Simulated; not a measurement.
**The perfect (4,0) C nanotube**

Aim: is the (4,0) C nanotube a metal or a semiconductor?

Program: an electronic-structure code. Level of theory: DFT PBE, plane waves, PAW; relaxation of a wire's period, in the first sound run; inputs show where later runs differ. Results are calculated unless marked as measured.

## Step 1: Starting point

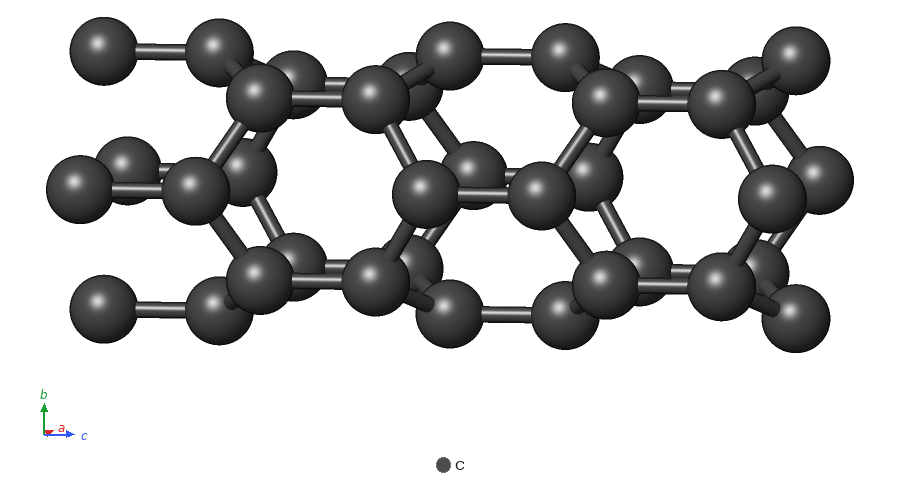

The cell as given, from the side, with the c axis across the page (carbon dark grey). 1×1×2 cells are drawn. Some periodic images of atoms are drawn too.

The cell holds 16 atoms: 16 C. Cell: a = 9.932 Å, b = 9.932 Å, c = 4.260 Å, α = 90.0°, β = 90.0°, γ = 90.0°. Vacuum lies along a and b. The structure's axis is c.

## Step 2: Relaxation of atoms and period

Band widths follow the bond lengths, so the wire is relaxed first. The atoms and the third cell vector are free; the box across stays fixed as vacuum. A Fermi-Dirac smearing is set since the result may be a metal. The pressure printed is a third of the stress's trace over the whole box, vacuum included; only the stress along the axis is relaxed.

input.yaml

```yaml
crystal:
  lattice:
    - [9.932, 0.0, 0.0]
    - [0.0, 9.932, 0.0]
    - [0.0, 0.0, 4.26]
  atoms:
    - { symbol: C, position: [0.342327829, 0.499977252, 0.0] }
    - { symbol: C, position: [0.499977252, 0.657626674, 0.0] }
    - { symbol: C, position: [0.499977252, 0.342327829, 0.0] }
    - { symbol: C, position: [0.657626674, 0.499977252, 0.0] }
    - { symbol: C, position: [0.342327829, 0.499977252, 0.333333333] }
    - { symbol: C, position: [0.499977252, 0.657626674, 0.333333333] }
    - { symbol: C, position: [0.499977252, 0.342327829, 0.333333333] }
    - { symbol: C, position: [0.657626674, 0.499977252, 0.333333333] }
    - { symbol: C, position: [0.388502276, 0.611452227, 0.5] }
    - { symbol: C, position: [0.388502276, 0.388502276, 0.5] }
    - { symbol: C, position: [0.611452227, 0.611452227, 0.5] }
    - { symbol: C, position: [0.611452227, 0.388502276, 0.5] }
    - { symbol: C, position: [0.388502276, 0.611452227, 0.833333333] }
    - { symbol: C, position: [0.388502276, 0.388502276, 0.833333333] }
    - { symbol: C, position: [0.611452227, 0.611452227, 0.833333333] }
    - { symbol: C, position: [0.611452227, 0.388502276, 0.833333333] }
kpoints:
  mp_grid: { grid: [1, 1, 19] }
scf:
  occupations: { method: fermi_dirac, width: 0.05 }
hamiltonian:
  xc: pbe
relax:
  cell: { fix: [a, b, alpha, beta, gamma] }
  max_steps: 45
  f_tol: 0.03
```

Command:

```console
dft run input.yaml --threads 4 --pin off --max-ram 16384MiB --backend cpu --events-out ev --progress --plain --runs-dir out
```

Numbers of over 12 decimals in the logs are rounded to 6 here.

Output:

```text
Engine: dft, aarch64-unknown-linux-gnu
Pseudopotentials: kind: paw
Pseudopotential: C, paw, valence charge 4, recommended cutoff 420 eV (normal), C.paw
Functional definition: PBE
  parameter kappa = 0.804
  parameter beta = 0.066725
  exchange = pbe_x(kappa = kappa, mu = beta*pi^2/3)
  correlation = pbe_c(beta = beta)
Crystal: 16 atoms, lattice volume = 420.226 Å³
Basis set: ecut = 420 eV, 8195 PW (Γ), exchange–correlation on 144×144×60 points (8 copies of the dense FFT grid, shifted against one another)
Bands: 48, of which v1, the nominal top of the filled ones, is band 32 counted from 1 (31 counted from 0)
Symmetry: 16 space group operations
Space group: P4/mmm (ITA 123), of the structure as read, at distance tolerance 7.5e-5 Å
k-points: 10 of 19
Non-local potential: C, projectors of the file, l = 0: 2, l = 1: 2, l = 2: 1
PAW form: soft (Blöchl's): semilocal exchange-correlation on the pseudo side does not see the compensation charge
PAW one-centre angular grid: C, 110 points (default); XC on 64 Gauss nodes
Initial density: superposition of atomic densities (neutral atoms: chi_scale 0, normalization atom), corrected by the library's trained network
Initial wavefunctions: pseudopotential atomic-orbital guess
Functional: x = pbe(κ = 0.804, μ = 0.219515), c = pbe(β = 0.066725)
SCF iter   1: F=—  HF=-4000.759177 eV  |F-HF|=—  |Δ(HF+E_count)|=         —  Δρ=7.08e-3  dr2=1.08e-1  ethr=1.77e-3  ⟨swp⟩=12.1  Hψ=3260  notcnv=0  defer=55
preconditioner: auto → LDOS  [metal: Δε(μ)=0.043 eV  Ē_g=14.052 eV  σ=0.050 eV  W_gap=0.21  n_scr=54 (ndim 8)  ℏωp=14.5 eV  f_vac=0.637  D(μ)=8.24/eV (n_scr^D=42)  β→1.0]
SCF iter   2: F=—  HF=-4000.778898 eV  |F-HF|=—  |Δ(HF+E_count)|=   1.97e-2  Δρ=1.54e-3  dr2=7.97e-3  ethr=1.68e-4  ⟨swp⟩=3.9  Hψ=994  notcnv=0  defer=86
SCF iter   3: F=—  HF=-4000.781795 eV  |F-HF|=—  |Δ(HF+E_count)|=   2.90e-3  Δρ=4.31e-4  dr2=7.21e-4  ethr=1.25e-5  ⟨swp⟩=2.4  Hψ=808  notcnv=0  defer=86
SCF iter   4: F=—  HF=-4000.782224 eV  |F-HF|=—  |Δ(HF+E_count)|=   4.30e-4  Δρ=1.54e-4  dr2=1.09e-4  ethr=1.13e-6  ⟨swp⟩=2.1  Hψ=761  notcnv=0  defer=86
SCF iter   5: F=—  HF=-4000.782314 eV  |F-HF|=—  |Δ(HF+E_count)|=   8.99e-5  Δρ=4.37e-5  dr2=5.08e-6  ethr=1.71e-7  ⟨swp⟩=2.1  Hψ=729  notcnv=0  defer=86
SCF iter   6: F=—  HF=-4000.782473 eV  |F-HF|=—  |Δ(HF+E_count)|=   1.59e-4  Δρ=9.16e-6  dr2=3.35e-7  ethr=7.94e-9  ⟨swp⟩=2.1  Hψ=784  notcnv=0  defer=86
SCF iter   7: F=-4000.782475 eV  HF=-4000.782474 eV  |F-HF|=1.07e-7  |Δ(HF+E_count)|=   1.02e-6  Δρ=2.31e-6  dr2=2.17e-8  ethr=1.56e-10  ⟨swp⟩=5.0  Hψ=1768  notcnv=0
SCF 1 converged in 7 iterations: F = -4000.782475 eV  dr2 = 2.17e-8
  greatest PAW one-centre occupation: 0.684 electrons in one spin orbital (limit 2), on the C atom at site 15 (counted from 0), in its partial waves of l = 0
relax step   1: F+E_penalty+E_count = -4000.78247460 eV  Δ(F+E_penalty+E_count) = +0.000e0 eV  max|allowed force component| = 2.360e0 eV/Å  Δτ_max = 0.0000 Å  P = +8.733 GPa  Ω = 420.226 Å³  fix = [a, b, alpha, beta, gamma]  reactions: a +11.211, b +11.211 GPa  (7 SCF iters, dr2 threshold 1.00e-7 eV, accepted)
Crystal: 16 atoms, lattice volume = 419.466 Å³
Basis set: ecut = 420 eV, 8187 PW (Γ), exchange–correlation on 144×144×60 points (8 copies of the dense FFT grid, shifted against one another)
Initial density: handed on by an earlier stage of this run
Initial wavefunctions: those handed on with the density
iter 1 solved again at ethr=1.33e-3 eV; its pass at ethr=3.10e-3 eV (dr2=8.49e-1 eV) is discarded
SCF iter   1: F=—  HF=-4002.717880 eV  |F-HF|=—  |Δ(HF+E_count)|=         —  Δρ=1.41e-2  dr2=7.98e-1  ethr=1.33e-3  ⟨swp⟩=2.8  Hψ=2095  notcnv=0
preconditioner: auto → LDOS  [insulator: Δε(μ)=0.211 eV  Ē_g=13.456 eV  σ=0.050 eV  W_gap=0.60  n_scr=54 (ndim 8)  ℏωp=14.5 eV  f_vac=0.624  D(μ)=5.19/eV (n_scr^D=22)  ε∞_Penn≈2.2  β→1.0]
SCF iter   2: F=—  HF=-4002.560762 eV  |F-HF|=—  |Δ(HF+E_count)|=   1.57e-1  Δρ=7.41e-3  dr2=3.24e-1  ethr=1.25e-3  ⟨swp⟩=3.8  Hψ=1268  notcnv=0  defer=8
SCF iter   3: F=—  HF=-4002.484123 eV  |F-HF|=—  |Δ(HF+E_count)|=   7.66e-2  Δρ=1.12e-3  dr2=3.85e-3  ethr=5.06e-4  ⟨swp⟩=3.2  Hψ=852  notcnv=0  defer=53
SCF iter   4: F=—  HF=-4002.485169 eV  |F-HF|=—  |Δ(HF+E_count)|=   1.05e-3  Δρ=2.47e-4  dr2=2.31e-4  ethr=6.01e-6  ⟨swp⟩=2.0  Hψ=810  notcnv=0  defer=71
SCF iter   5: F=—  HF=-4002.485422 eV  |F-HF|=—  |Δ(HF+E_count)|=   2.53e-4  Δρ=7.26e-5  dr2=3.33e-5  ethr=3.62e-7  ⟨swp⟩=2.0  Hψ=806  notcnv=0  defer=71
SCF iter   6: F=—  HF=-4002.485423 eV  |F-HF|=—  |Δ(HF+E_count)|=   5.54e-7  Δρ=1.49e-5  dr2=1.77e-6  ethr=5.20e-8  ⟨swp⟩=2.0  Hψ=697  notcnv=0  defer=71
SCF iter   7: F=-4002.485423 eV  HF=-4002.485423 eV  |F-HF|=1.80e-7  |Δ(HF+E_count)|=   4.11e-7  Δρ=4.55e-6  dr2=6.84e-8  ethr=2.50e-9  ⟨swp⟩=5.0  Hψ=1602  notcnv=0
SCF 2 converged in 7 iterations: F = -4002.485423 eV  dr2 = 6.84e-8
  greatest PAW one-centre occupation: 0.672 electrons in one spin orbital (limit 2), on the C atom at site 12 (counted from 0), in its partial waves of l = 0
relax step   2: F+E_penalty+E_count = -4002.48542312 eV  Δ(F+E_penalty+E_count) = -1.703e0 eV  max|allowed force component| = 1.492e0 eV/Å  Δτ_max = 0.0628 Å  P = +3.198 GPa  Ω = 419.466 Å³  energy of the carried Pulay correction = +8.605e-4 eV  fix = [a, b, alpha, beta, gamma]  reactions: a +5.514, b +5.514 GPa  (7 SCF iters, dr2 threshold 1.60e-6 eV, accepted)
Crystal: 16 atoms, lattice volume = 412.635 Å³
Basis set: ecut = 420 eV, 8033 PW (Γ), exchange–correlation on 144×144×60 points (8 copies of the dense FFT grid, shifted against one another)
iter 1 solved again at ethr=1.35e-3 eV; its pass at ethr=3.10e-3 eV (dr2=8.62e-1 eV) is discarded
SCF iter   1: F=—  HF=-4003.385720 eV  |F-HF|=—  |Δ(HF+E_count)|=         —  Δρ=1.59e-2  dr2=8.43e-1  ethr=1.35e-3  ⟨swp⟩=3.1  Hψ=2370  notcnv=0  defer=3
preconditioner: auto → LDOS  [metal: Δε(μ)=0.004 eV  Ē_g=13.318 eV  σ=0.050 eV  W_gap=0.02  n_scr=54 (ndim 8)  ℏωp=14.6 eV  f_vac=0.609  D(μ)=3.23/eV (n_scr^D=8)  β→1.0]
SCF iter   2: F=—  HF=-4003.270183 eV  |F-HF|=—  |Δ(HF+E_count)|=   1.16e-1  Δρ=8.19e-3  dr2=5.29e-1  ethr=1.32e-3  ⟨swp⟩=4.0  Hψ=1213  notcnv=0  defer=3
SCF iter   3: F=—  HF=-4003.111487 eV  |F-HF|=—  |Δ(HF+E_count)|=   1.59e-1  Δρ=9.88e-4  dr2=2.15e-3  ethr=8.26e-4  ⟨swp⟩=3.1  Hψ=861  notcnv=0  defer=29
SCF iter   4: F=—  HF=-4003.111056 eV  |F-HF|=—  |Δ(HF+E_count)|=   4.30e-4  Δρ=1.77e-4  dr2=6.83e-5  ethr=3.35e-6  ⟨swp⟩=2.3  Hψ=847  notcnv=0  defer=79
SCF iter   5: F=—  HF=-4003.111204 eV  |F-HF|=—  |Δ(HF+E_count)|=   1.48e-4  Δρ=3.66e-5  dr2=4.03e-6  ethr=1.07e-7  ⟨swp⟩=2.0  Hψ=706  notcnv=0  defer=79
SCF iter   6: F=-4003.111208 eV  HF=-4003.111208 eV  |F-HF|=9.84e-8  |Δ(HF+E_count)|=   3.54e-6  Δρ=1.06e-5  dr2=5.29e-7  ethr=2.50e-9  ⟨swp⟩=5.0  Hψ=1732  notcnv=0
SCF 3 converged in 6 iterations: F = -4003.111208 eV  dr2 = 5.29e-7
  greatest PAW one-centre occupation: 0.666 electrons in one spin orbital (limit 2), on the C atom at site 7 (counted from 0), in its partial waves of l = 0
relax step   3: F+E_penalty+E_count = -4003.11120756 eV  Δ(F+E_penalty+E_count) = -6.258e-1 eV  max|allowed force component| = 2.345e-1 eV/Å  Δτ_max = 0.0666 Å  P = +0.389 GPa  Ω = 412.635 Å³  energy of the carried Pulay correction = +8.665e-3 eV  fix = [a, b, alpha, beta, gamma]  reactions: a -0.403, b -0.403 GPa  (6 SCF iters, dr2 threshold 1.60e-6 eV, accepted)
[...]
relax step   4: F+E_penalty+E_count = -4003.13962144 eV  Δ(F+E_penalty+E_count) = -2.841e-2 eV  max|allowed force component| = 9.463e-2 eV/Å  Δτ_max = 0.0088 Å  P = -0.052 GPa  Ω = 415.832 Å³  energy of the carried Pulay correction = +4.997e-3 eV  fix = [a, b, alpha, beta, gamma]  reactions: a -0.029, b -0.029 GPa  (5 SCF iters, dr2 threshold 1.60e-6 eV, accepted)
[...]
relax step   5: F+E_penalty+E_count = -4003.14013822 eV  Δ(F+E_penalty+E_count) = -5.168e-4 eV  max|allowed force component| = 1.879e-2 eV/Å  Δτ_max = 0.0008 Å  P = -0.051 GPa  Ω = 415.953 Å³  energy of the carried Pulay correction = +4.858e-3 eV  fix = [a, b, alpha, beta, gamma]  reactions: a -0.039, b -0.039 GPa  (3 SCF iters, dr2 threshold 5.60e-7 eV, accepted)
[...]
relax step   6: F+E_penalty+E_count = -4003.14025416 eV  Δ(F+E_penalty+E_count) = -1.159e-4 eV  max|allowed force component| = 3.017e-3 eV/Å  Δτ_max = 0.0002 Å  P = -0.011 GPa  Ω = 415.884 Å³  energy of the carried Pulay correction = +4.937e-3 eV  fix = [a, b, alpha, beta, gamma]  reactions: a -0.025, b -0.025 GPa  (4 SCF iters, dr2 threshold 1.41e-8 eV, accepted)
Initial wavefunctions: pseudopotential atomic-orbital guess (no wavefunctions were taken with the density)
iter 1 solved again at ethr=6.62e-8 eV; its pass at ethr=3.10e-3 eV (dr2=4.24e-5 eV) is discarded
SCF iter   1: F=—  HF=-4003.135595 eV  |F-HF|=—  |Δ(HF+E_count)|=         —  Δρ=4.01e-5  dr2=8.39e-7  ethr=6.62e-8  ⟨swp⟩=9.0  Hψ=5488  notcnv=0  defer=2
preconditioner: auto → LDOS  [metal: Δε(μ)=0.049 eV  Ē_g=13.360 eV  σ=0.050 eV  W_gap=0.24  n_scr=54 (ndim 8)  ℏωp=14.6 eV  f_vac=0.614  D(μ)=3.06/eV (n_scr^D=8)  β→1.0]
SCF iter   2: F=—  HF=-4003.135715 eV  |F-HF|=—  |Δ(HF+E_count)|=   1.20e-4  Δρ=2.90e-6  dr2=1.87e-8  ethr=1.31e-9  ⟨swp⟩=2.1  Hψ=835  notcnv=0  defer=1
SCF iter   3: F=—  HF=-4003.135715 eV  |F-HF|=—  |Δ(HF+E_count)|=   3.13e-9  Δρ=5.63e-7  dr2=1.19e-9  ethr=2.93e-11  ⟨swp⟩=3.2  Hψ=970  notcnv=0  defer=1
SCF iter   4: F=-4003.135715 eV  HF=-4003.135715 eV  |F-HF|=4.32e-11  |Δ(HF+E_count)|=  1.46e-10  Δρ=1.40e-7  dr2=9.15e-11  ethr=1.00e-12  ⟨swp⟩=5.0  Hψ=1719  notcnv=0
SCF 7 converged in 4 iterations: F = -4003.135715 eV  dr2 = 9.15e-11
relax step   7: F+E_penalty+E_count = -4003.13571548 eV  Δ(F+E_penalty+E_count) = +4.539e-3 eV  max|allowed force component| = 2.847e-3 eV/Å  Δτ_max = 0.0000 Å  P = -0.017 GPa  Ω = 415.884 Å³  fix = [a, b, alpha, beta, gamma]  reactions: a -0.018, b -0.018 GPa  stress off target by 1.55e-2 GPa on what of the cell is left free  SCF on the basis re-selected at this cell (its energy is not comparable with the rows above)  (4 SCF iters)
basis re-selected at this cell: Δ(F+E_penalty+E_count) = +4.539e-3 eV, ΔP = -0.006 GPa vs the last step (what re-selecting the basis moved, of the pressure what is left beyond the Pulay correction that the steps carried, after the strain that the cell walked since its last selection, with what the two solves' SCF thresholds leave and, on support functions, any second-order correction that the steps lacked; it is no m [...]
SCF converged after 4 iterations
Free energy (F): -4003.135715 eV
Harris-Foulkes:  -4003.135715 eV  (|F-HF|=4.32e-11)
Internal energy: -4003.113478 eV  (E = F + TS)
E sigma→0 (E₀):  -4003.124597 eV
Entropy (-TS):   -0.022238 eV (-1.390 meV/atom)
Fermi energy:    -1.684850 eV
--- Per-component energies (eV) ---
  E_band       = -619.639049
  E_kinetic    = 1442.490335
  E_local      = -12735.437212  (includes V_loc(G=0)·N_el)
  E_nonlocal   = 435.023379
  E_hartree    = 5644.167251
  E_xc         = -762.460547
  E_vxc        = -943.697808  (∫ρ·V_xc dr)
  E_paw        = -1587.507356  (= ΣΔE_a)
  E_vpaw       = -106.351995  (= ΣTr[D̂ρ^β])
  E_aug_tail   = 0.000120  (compensation charges beyond the density's cutoff)
  E_ewald      = 3560.610552
  E_smearing   = -0.022238  (= −TS)
  E_closure    = 0.000000  (closes the sum)
  Σ components = -4003.135715   (vs F -4003.135715, Δ=0.00e0)
--- Forces (eV/Å), atoms counted from 1 ---
  atom   1  C      0.00072828     0.00000000    -0.00284746
  atom   2  C     -0.00000000    -0.00072828    -0.00284746
  atom   3  C     -0.00000000     0.00072828    -0.00284746
  atom   4  C     -0.00072828     0.00000000    -0.00284746
  atom   5  C      0.00072828     0.00000000     0.00284746
  atom   6  C     -0.00000000    -0.00072828     0.00284746
  atom   7  C     -0.00000000     0.00072828     0.00284746
  atom   8  C     -0.00072828     0.00000000     0.00284746
  atom   9  C      0.00044241    -0.00044241    -0.00198764
  atom  10  C      0.00044241     0.00044241    -0.00198764
  atom  11  C     -0.00044241    -0.00044241    -0.00198764
  atom  12  C     -0.00044241     0.00044241    -0.00198764
  atom  13  C      0.00044241    -0.00044241     0.00198764
  atom  14  C      0.00044241     0.00044241     0.00198764
  atom  15  C     -0.00044241    -0.00044241     0.00198764
  atom  16  C     -0.00044241     0.00044241     0.00198764
  max |Σ_I F_I| component: 4.34e-19 eV/Å
--- Stress (GPa, compression-positive) ---
       -0.017915       0.000000       0.000000
        0.000000      -0.017915       0.000000
        0.000000       0.000000      -0.015461
  P = ⅓ Tr σ = -0.0171 GPa (-0.171 kbar)
--- Relaxed structure (6 steps of the walk, 6 accepted, 1 SCFs on fresh bases) ---
  F+E_penalty+E_count = -4003.13571548 eV   max|allowed force component| = 2.847e-3 eV/Å   (the final SCF, on the basis selected at the relaxed cell)
  cell:  # Å, volume = 415.8843 Å³
    - [9.932, 0.0, 0.0]
    - [0.0, 9.932, 0.0]
    - [0.0, 0.0, 4.215986]
  atoms:
    - { symbol: C, position: [0.330185, 0.499977251625, 0.00206978] }
    - { symbol: C, position: [0.499977251625, 0.669769, 0.00206978] }
    - { symbol: C, position: [0.499977251625, 0.330185, 0.00206978] }
    - { symbol: C, position: [0.669769, 0.499977251625, 0.00206978] }
    - { symbol: C, position: [0.330185, 0.499977251625, 0.331264] }
    - { symbol: C, position: [0.499977251625, 0.669769, 0.331264] }
    - { symbol: C, position: [0.499977251625, 0.330185, 0.331264] }
    - { symbol: C, position: [0.669769, 0.499977251625, 0.331264] }
    - { symbol: C, position: [0.379902, 0.620052, 0.502107] }
    - { symbol: C, position: [0.379902, 0.379902, 0.502107] }
    - { symbol: C, position: [0.620052, 0.620052, 0.502107] }
    - { symbol: C, position: [0.620052, 0.379902, 0.502107] }
    - { symbol: C, position: [0.379902, 0.620052, 0.831226] }
    - { symbol: C, position: [0.379902, 0.379902, 0.831226] }
    - { symbol: C, position: [0.620052, 0.620052, 0.831226] }
    - { symbol: C, position: [0.620052, 0.379902, 0.831226] }
```

Run time: 24 s. Hardware: 4 threads of Arm Neoverse V1, shared host; peak memory 0.88 GiB; 92 s of CPU time.

Relaxation path:

| step | energy less that of the first step (eV) | largest force component (eV/Å) | pressure (GPa) | volume (Å³) |
| --- | --- | --- | --- | --- |
| 1 | 0.0000 | 2.3600 | 8.73 | 420.23 |
| 2 | -1.7029 | 1.4922 | 3.20 | 419.47 |
| 3 | -2.3287 | 0.2345 | 0.39 | 412.63 |
| 4 | -2.3571 | 0.0946 | -0.05 | 415.83 |
| 5 | -2.3577 | 0.0188 | -0.05 | 415.95 |
| 6 | -2.3578 | 0.0030 | -0.01 | 415.88 |
| 7* | -2.3532 | 0.0028 | -0.02 | 415.88 |

Relaxation steps marked * repeat the geometry before them on a plane-wave basis chosen anew for their cell, so energy and pressure can jump there.

Forces are held to the 16 operations that the run works with; a distortion that breaks them can't arise in this run.

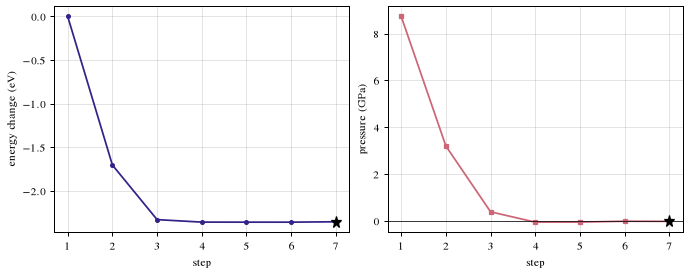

Energy and pressure along the relaxation. Stars mark steps on a basis chosen anew.

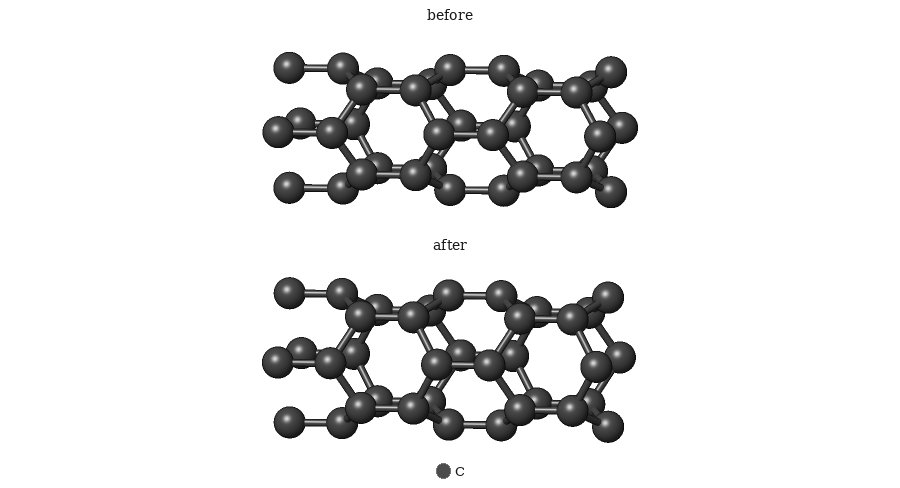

Before and after, at one scale.

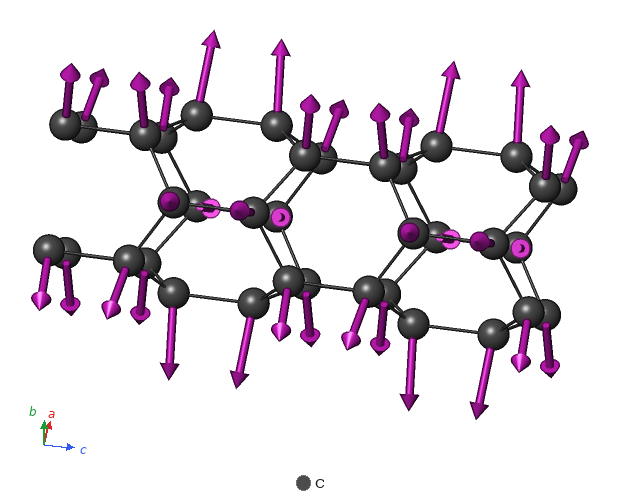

Displacements in the relaxation, exaggerated, measured against the changing cell; the longest in the cell stands for 0.12 Å. 1×1×2 cells are drawn. Some periodic images of atoms are drawn too.

| cell as run | before | after | change |
| --- | --- | --- | --- |
| c (Å) | 4.260 | 4.216 | -1.0 % |

The atoms that moved most (Å, along periodic axes as changes of fractional coordinates times the final cell, across vacuum about the mean position):

| atom | dx | dy | dz | length |
| --- | --- | --- | --- | --- |
| C11 | 0.085 | 0.085 | 0.009 | 0.121 |
| C15 | 0.085 | 0.085 | -0.009 | 0.121 |
| C9 | -0.085 | 0.085 | 0.009 | 0.121 |
| C12 | 0.085 | -0.085 | 0.009 | 0.121 |
| C13 | -0.085 | 0.085 | -0.009 | 0.121 |
| C16 | 0.085 | -0.085 | -0.009 | 0.121 |
| C10 | -0.085 | -0.085 | 0.009 | 0.121 |
| C14 | -0.085 | -0.085 | -0.009 | 0.121 |

This step gave:

| Property | Result |
| --- | --- |
| energy at zero smearing | -4003.1246 eV |
| cell length along the wire | 4.216 Å |

The cell's length comes to 4.216 Å with spin left out.

[end of part 1 of 3]

[Logs are printed without paths, hosts, clocks, repeated set-up lines and the standing remarks that a program may print on its own settings, such as how far it seeks lower states.]

[Hosts, paths, dates, database ids (printed as entryN), source tags and the programs' standing remarks are cut or masked in the printed files.]
